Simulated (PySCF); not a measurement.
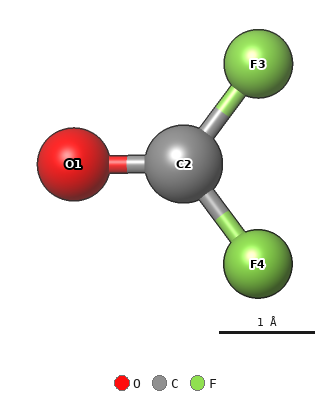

*The structure as given in the input (ball-and-stick view, seen on its broad side; atoms are numbered from 1 in the order of the input).*

Bond lengths as drawn: C–F 1.32 Å and C–O 1.16 Å.

**CF2O: geometry relaxation (part 1 of 2)**

The run: geometry relaxation of CF2O, SMILES O=C(F)F. Method and program: PBE/def2-SVP, RKS (PySCF 2.14.0).

The geometry comes from this level: GFN2-xTB symmetrised. Figures and captions count atoms from 1; the log counts them from 0 in places.

## Log
```
#|     Arguments passed to driver run_optimizer():      |#
convergence_set           GAU_TIGHT
customengine              <pyscf.geomopt.geometric_solver.PySCFEngine object>
maxiter                   60
----------------------------------------------------------
Custom engine selected.
Bonds will be generated from interatomic distances less than 1.20 times sum of covalent radii
12 internal coordinates being used (instead of 12 Cartesians)
Internal coordinate system (atoms numbered from 1):
Distance 1-2
Distance 2-3
Distance 2-4
Angle 1-2-4
Angle 3-2-4
Out-of-Plane 2-1-3-4
Translation-X 1-4
Translation-Y 1-4
Translation-Z 1-4
Rotation-A 1-4
Rotation-B 1-4
Rotation-C 1-4
<class 'geometric.internal.Distance'> : 3
<class 'geometric.internal.Angle'> : 2
<class 'geometric.internal.OutOfPlane'> : 1
<class 'geometric.internal.TranslationX'> : 1
<class 'geometric.internal.TranslationY'> : 1
<class 'geometric.internal.TranslationZ'> : 1
<class 'geometric.internal.RotationA'> : 1
<class 'geometric.internal.RotationB'> : 1
<class 'geometric.internal.RotationC'> : 1
> ===== Optimization Info: ====
> Job type: Energy minimization
> Maximum number of optimization cycles: 60
> Initial / maximum trust radius (Angstrom): 0.100 / 0.300
> Convergence Criteria:
> Will converge when all 5 criteria are reached:
>  |Delta-E| < 1.00e-06
>  RMS-Grad  < 1.00e-05
>  Max-Grad  < 1.50e-05
>  RMS-Disp  < 4.00e-05
>  Max-Disp  < 6.00e-05
> === End Optimization Info ===

Geometry optimization cycle 1
Cartesian coordinates (Angstrom)
 Atom        New coordinates             dX        dY        dZ
   O  -1.311174  -0.165872   0.162268    0.000000  0.000000 -0.000000
   C  -0.169874  -0.021712   0.021258    0.000000  0.000000  0.000000
   F   0.783686  -0.831902   0.430828    0.000000  0.000000  0.000000
   F   0.427906   0.985318  -0.580922    0.000000 -0.000000  0.000000

WARN: Mole.unit (angstrom) is changed to Bohr

converged SCF energy = -312.480513469478
--------------- RKS_Scanner gradients ---------------
         x                y                z
0 O     0.0520334466     0.0066860393    -0.0065155535
1 C    -0.0413879377    -0.0054377355     0.0052836084
2 F    -0.0076075769     0.0111440744    -0.0059439929
3 F    -0.0030408324    -0.0123982073     0.0071621320
----------------------------------------------
cycle 1: E = -312.480513469  dE = -312.481  norm(grad) = 0.0706876
Step    0 : Gradient = 3.534e-02/5.286e-02 (rms/max) Energy = -312.4805134695
Hessian Eigenvalues: 4.50000e-02 5.00000e-02 5.00000e-02 ... 6.27249e-01 6.27865e-01 1.28464e+00

Geometry optimization cycle 2
Cartesian coordinates (Angstrom)
 Atom        New coordinates             dX        dY        dZ
   O  -1.318636  -0.175803   0.168578   -0.007462 -0.009931  0.006310
   C  -0.158895  -0.014613   0.016259    0.010979  0.007099 -0.004999
   F   0.779530  -0.852607   0.443168   -0.004156 -0.020705  0.012340
   F   0.428668   1.009101  -0.593989    0.000762  0.023783 -0.013067
converged SCF energy = -312.481927379844
--------------- RKS_Scanner gradients ---------------
         x                y                z
0 O     0.0089041618    -0.0028200589     0.0012319145
1 C    -0.0051261637     0.0030353209    -0.0017016728
2 F    -0.0039320184    -0.0032543992     0.0021304458
3 F     0.0001493717     0.0030401211    -0.0016711893
----------------------------------------------
cycle 2: E = -312.48192738  dE = -0.00141391  norm(grad) = 0.0130303
Step    1 : Displace = 2.077e-02/2.711e-02 (rms/max) Trust = 1.000e-01 (=) Grad = 6.515e-03/9.421e-03 (rms/max) E (change) = -312.4819273798 (-1.414e-03) Quality = 0.885
Hessian Eigenvalues: 4.50061e-02 4.99997e-02 5.00000e-02 ... 6.22211e-01 6.91909e-01 1.04500e+00

Geometry optimization cycle 3
Cartesian coordinates (Angstrom)
 Atom        New coordinates             dX        dY        dZ
   O  -1.341619  -0.154161   0.156645   -0.022983  0.021642 -0.011934
   C  -0.164118  -0.030249   0.027801   -0.005222 -0.015636  0.011542
   F   0.810933  -0.842139   0.434943    0.031404  0.010468 -0.008225
   F   0.425691   0.992669  -0.584772   -0.002977 -0.016432  0.009217
converged SCF energy = -312.481589837902
--------------- RKS_Scanner gradients ---------------
         x                y                z
0 O    -0.0143642420     0.0054474596    -0.0027256759
1 C     0.0048440795    -0.0056486003     0.0038960125
2 F     0.0095728163     0.0006220911    -0.0011389965
3 F    -0.0000537605    -0.0004285254    -0.0000509454
----------------------------------------------
cycle 3: E = -312.481589838  dE = 0.000337542  norm(grad) = 0.0201866
Step    2 : Displace = 2.771e-02/3.400e-02 (rms/max) Trust = 1.414e-01 (+) Grad = 1.009e-02/1.560e-02 (rms/max) E (change) = -312.4815898379 (+3.375e-04) Quality = -0.630
Hessian Eigenvalues: 4.50758e-02 4.99990e-02 5.00000e-02 ... 6.37469e-01 8.49756e-01 1.08900e+00

Geometry optimization cycle 4
Cartesian coordinates (Angstrom)
 Atom        New coordinates             dX        dY        dZ
   O  -1.329846  -0.165964   0.163038    0.011773 -0.011803  0.006393
   C  -0.161687  -0.021935   0.022216    0.002431  0.008314 -0.005585
   F   0.794309  -0.845890   0.438189   -0.016625 -0.003751  0.003246
   F   0.428113   0.999938  -0.588749    0.002422  0.007268 -0.003977
converged SCF energy = -312.482120838756
--------------- RKS_Scanner gradients ---------------
         x                y                z
0 O    -0.0021168738     0.0009964759    -0.0006651217
1 C    -0.0001667933    -0.0010709617     0.0011435708
2 F     0.0021078294    -0.0003950261    -0.0000468945
3 F     0.0001735351     0.0004658509    -0.0004463945
----------------------------------------------
cycle 4: E = -312.482120839  dE = -0.000531001  norm(grad) = 0.00366696
Step    3 : Displace = 1.415e-02/1.785e-02 (rms/max) Trust = 1.385e-02 (-) Grad = 1.833e-03/2.432e-03 (rms/max) E (change) = -312.4821208388 (-5.310e-04) Quality = 1.027
Hessian Eigenvalues: 4.50415e-02 4.99989e-02 5.00000e-02 ... 6.28063e-01 8.43658e-01 1.08566e+00

Geometry optimization cycle 5
Cartesian coordinates (Angstrom)
 Atom        New coordinates             dX        dY        dZ
   O  -1.327269  -0.168092   0.166086    0.002577 -0.002128  0.003049
   C  -0.161282  -0.021924   0.017586    0.000405  0.000011 -0.004630
   F   0.790585  -0.845293   0.439561   -0.003723  0.000597  0.001372
   F   0.428964   1.001584  -0.587935    0.000851  0.001646  0.000814
converged SCF energy = -312.482132908348
--------------- RKS_Scanner gradients ---------------
         x                y                z
0 O     0.0003597641     0.0003051699     0.0005855397
1 C    -0.0006601179    -0.0009361120    -0.0013926794
2 F     0.0000770809     0.0002208527     0.0004580289
3 F     0.0002214710     0.0004062512     0.0003335846
----------------------------------------------
cycle 5: E = -312.482132908  dE = -1.20696e-05  norm(grad) = 0.00209926
Step    4 : Displace = 3.940e-03/4.795e-03 (rms/max) Trust = 1.959e-02 (+) Grad = 1.050e-03/1.803e-03 (rms/max) E (change) = -312.4821329083 (-1.207e-05) Quality = 0.571
Hessian Eigenvalues: 4.99583e-02 5.00000e-02 5.00000e-02 ... 6.18572e-01 8.02989e-01 1.08789e+00

Geometry optimization cycle 6
Cartesian coordinates (Angstrom)
 Atom        New coordinates             dX        dY        dZ
   O  -1.325453  -0.172123   0.164261    0.001816 -0.004031 -0.001826
   C  -0.160265  -0.016019   0.024536    0.001017  0.005905  0.006951
   F   0.787665  -0.846638   0.437633   -0.002921 -0.001345 -0.001928
   F   0.429186   1.001262  -0.590227    0.000221 -0.000322 -0.002292
converged SCF energy = -312.482108249519
--------------- RKS_Scanner gradients ---------------
         x                y                z
0 O     0.0019789797    -0.0014297105    -0.0006021077
1 C    -0.0004538385     0.0022706319     0.0020378637
2 F    -0.0015940737    -0.0002626238    -0.0007622810
3 F     0.0000656740    -0.0005788838    -0.0006836210
----------------------------------------------
cycle 6: E = -312.48210825  dE = 2.46588e-05  norm(grad) = 0.0044537
Step    5 : Displace = 5.614e-03/8.988e-03 (rms/max) Trust = 1.959e-02 (=) Grad = 2.227e-03/3.085e-03 (rms/max) E (change) = -312.4821082495 (+2.466e-05) Quality = -1.326
Rejecting step - quality is lower than -1.0
Hessian Eigenvalues: 4.99583e-02 5.00000e-02 5.00000e-02 ... 6.18572e-01 8.02989e-01 1.08789e+00

Geometry optimization cycle 7
Cartesian coordinates (Angstrom)
 Atom        New coordinates             dX        dY        dZ
   O  -1.326519  -0.169845   0.165007   -0.001066  0.002278  0.000746
   C  -0.160737  -0.019106   0.021124   -0.000472 -0.003087 -0.003413
   F   0.789346  -0.846029   0.438584    0.001682  0.000609  0.000952
   F   0.428947   1.001324  -0.589128   -0.000239  0.000061  0.001098
converged SCF energy = -312.482137071807
--------------- RKS_Scanner gradients ---------------
         x                y                z
0 O     0.0009516734    -0.0004800880    -0.0000525007
1 C    -0.0004023648     0.0006105849     0.0003673640
2 F    -0.0006398025    -0.0000492146    -0.0001478387
3 F     0.0000876939    -0.0000834729    -0.0001801500
----------------------------------------------
cycle 7: E = -312.482137072  dE = -2.88223e-05  norm(grad) = 0.00151305
Step    6 : Displace = 2.740e-03/4.495e-03 (rms/max) Trust = 2.807e-03 (x) Grad = 7.565e-04/1.067e-03 (rms/max) E (change) = -312.4821370718 (-4.163e-06) Quality = 0.297
Hessian Eigenvalues: 4.99693e-02 5.00000e-02 5.00000e-02 ... 6.19292e-01 8.14293e-01 1.08070e+00

Geometry optimization cycle 8
Cartesian coordinates (Angstrom)
 Atom        New coordinates             dX        dY        dZ
   O  -1.327409  -0.168574   0.164863   -0.000890  0.001271 -0.000144
   C  -0.160892  -0.020398   0.020728   -0.000155 -0.001292 -0.000396
   F   0.790922  -0.845774   0.438783    0.001576  0.000255  0.000199
   F   0.428486   1.001162  -0.588413   -0.000461 -0.000162  0.000715
converged SCF energy = -312.482140055863
--------------- RKS_Scanner gradients ---------------
         x                y                z
0 O    -0.0000785195     0.0000654600    -0.0000529120
1 C    -0.0000558458    -0.0000751027     0.0000950180
2 F     0.0001200730    -0.0000435656     0.0000022497
3 F     0.0000119192     0.0000503630    -0.0000586557
----------------------------------------------
cycle 8: E = -312.482140056  dE = -2.98406e-06  norm(grad) = 0.000231251
Step    7 : Displace = 1.373e-03/1.648e-03 (rms/max) Trust = 2.807e-03 (=) Grad = 1.156e-04/1.334e-04 (rms/max) E (change) = -312.4821400559 (-2.984e-06) Quality = 0.893
Hessian Eigenvalues: 4.98667e-02 5.00000e-02 5.00000e-02 ... 6.25253e-01 8.57163e-01 1.08501e+00

Geometry optimization cycle 9
Cartesian coordinates (Angstrom)
 Atom        New coordinates             dX        dY        dZ
   O  -1.327255  -0.168850   0.165110    0.000155 -0.000276  0.000247
   C  -0.160847  -0.020312   0.020704    0.000045  0.000086 -0.000024
   F   0.790822  -0.845655   0.438854   -0.000100  0.000119  0.000071
   F   0.428484   1.001349  -0.588122   -0.000002  0.000187  0.000291
converged SCF energy = -312.482140128939
--------------- RKS_Scanner gradients ---------------
         x                y                z
0 O     0.0000208147     0.0000047344     0.0000029314
1 C    -0.0000433044    -0.0000211041    -0.0000030832
2 F     0.0000010567     0.0000003424     0.0000036873
3 F     0.0000191272     0.0000132263    -0.0000179132
----------------------------------------------
cycle 9: E = -312.482140129  dE = -7.30761e-08  norm(grad) = 6.05881e-05
Step    8 : Displace = 1.876e-04/2.280e-04 (rms/max) Trust = 3.970e-03 (+) Grad = 3.029e-05/4.827e-05 (rms/max) E (change) = -312.4821401289 (-7.308e-08) Quality = 0.976
Hessian Eigenvalues: 4.32583e-02 5.00000e-02 5.00000e-02 ... 6.26319e-01 8.97015e-01 1.12417e+00

Geometry optimization cycle 10
Cartesian coordinates (Angstrom)
 Atom        New coordinates             dX        dY        dZ
   O  -1.327195  -0.169006   0.165244    0.000059 -0.000157  0.000134
   C  -0.160799  -0.020274   0.020880    0.000048  0.000038  0.000177
   F   0.790938  -0.845579   0.438913    0.000117  0.000076  0.000059
   F   0.428373   1.001527  -0.587797   -0.000112  0.000178  0.000325
converged SCF energy = -312.48214013294
--------------- RKS_Scanner gradients ---------------
         x                y                z
0 O     0.0000141959     0.0000001682     0.0000024198
1 C    -0.0000105118    -0.0000030114    -0.0000063888
2 F    -0.0000117485     0.0000018990     0.0000008589
3 F     0.0000058412    -0.0000018106    -0.0000113856
----------------------------------------------
cycle 10: E = -312.482140133  dE = -4.00075e-09  norm(grad) = 2.60229e-05
Step    9 : Displace = 1.889e-05/2.633e-05 (rms/max) Trust = 5.614e-03 (+) Grad = 1.301e-05/1.440e-05 (rms/max) E (change) = -312.4821401329 (-4.001e-09) Quality = 0.544
Hessian Eigenvalues: 4.57791e-03 5.00000e-02 5.00000e-02 ... 7.66918e-01 9.87311e-01 1.10401e+00

Geometry optimization cycle 11
Cartesian coordinates (Angstrom)
 Atom        New coordinates             dX        dY        dZ
   O  -1.326713  -0.170470   0.166555    0.000483 -0.001464  0.001311
   C  -0.160434  -0.020006   0.022538    0.000365  0.000268  0.001657
   F   0.792146  -0.844806   0.439480    0.001208  0.000773  0.000567
   F   0.427366   1.003234  -0.584656   -0.001007  0.001708  0.003141
converged SCF energy = -312.4821401261
--------------- RKS_Scanner gradients ---------------
         x                y                z
0 O    -0.0000574304    -0.0000203599     0.0000047318
1 C     0.0001824773     0.0000997000    -0.0000416214
2 F    -0.0000621424     0.0000132462    -0.0000130248
3 F    -0.0000643396    -0.0000949142     0.0000342463
----------------------------------------------
cycle 11: E = -312.482140126  dE = 6.83991e-09  norm(grad) = 0.000259294
Step   10 : Displace = 8.343e-05/1.199e-04 (rms/max) Trust = 5.614e-03 (=) Grad = 1.296e-04/2.121e-04 (rms/max) E (change) = -312.4821401261 (+6.840e-09) Quality = -0.116
Poor-quality step dominated by net translation/rotation detected; will project out net forces and torques past this point.
Hessian Eigenvalues: 1.64465e-03 5.00000e-02 5.00000e-02 ... 8.53156e-01 1.02319e+00 1.40507e+00

Geometry optimization cycle 12
Cartesian coordinates (Angstrom)
 Atom        New coordinates             dX        dY        dZ
   O  -1.326198  -0.172122   0.168054    0.000514 -0.001652  0.001499
   C  -0.160086  -0.019764   0.024421    0.000347  0.000242  0.001883
   F   0.793551  -0.843925   0.440143    0.001405  0.000881  0.000664
   F   0.426248   1.005198  -0.581086   -0.001118  0.001964  0.003570
converged SCF energy = -312.482140116316
--------------- RKS_Scanner gradients ---------------
         x                y                z
0 O    -0.0000965515    -0.0000258995     0.0000037309
1 C     0.0002784145     0.0001477230    -0.0000579961
2 F    -0.0000812397     0.0000169975    -0.0000190610
3 F    -0.0001012026    -0.0001405848     0.0000563270
```

Time and hardware: the PySCF run behind this (4 atoms in its input) took 1.9 min of wall time on one thread of Arm Neoverse V2. The host was shared, so the time is rough.
